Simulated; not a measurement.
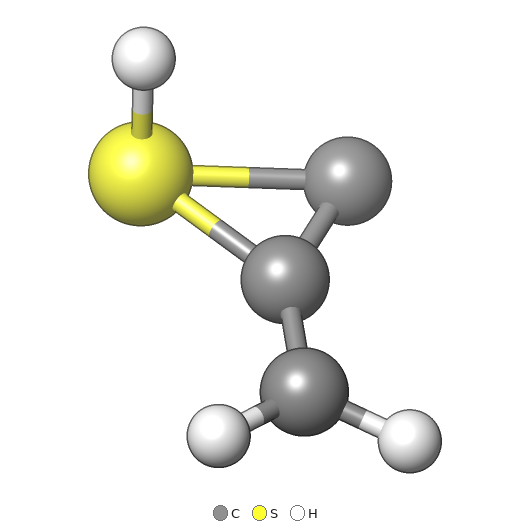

State: charge +1, singlet. Computed geometry: PBE0-D4/def2-TZVP optimisation. No frequency run is at hand to confirm it as a minimum. Properties computed with RKS r2SCAN-D4/def2-TZVPP.

Q: Estimate the dispersion correction.

A: −2.8 kJ/mol.

Timing: a run of the r2SCAN-D4/def2-TZVPP calculation behind this (7 atoms in its input) took 3.4 s on 2 threads of Arm Neoverse V1. The host was shared, and the program was a development build.
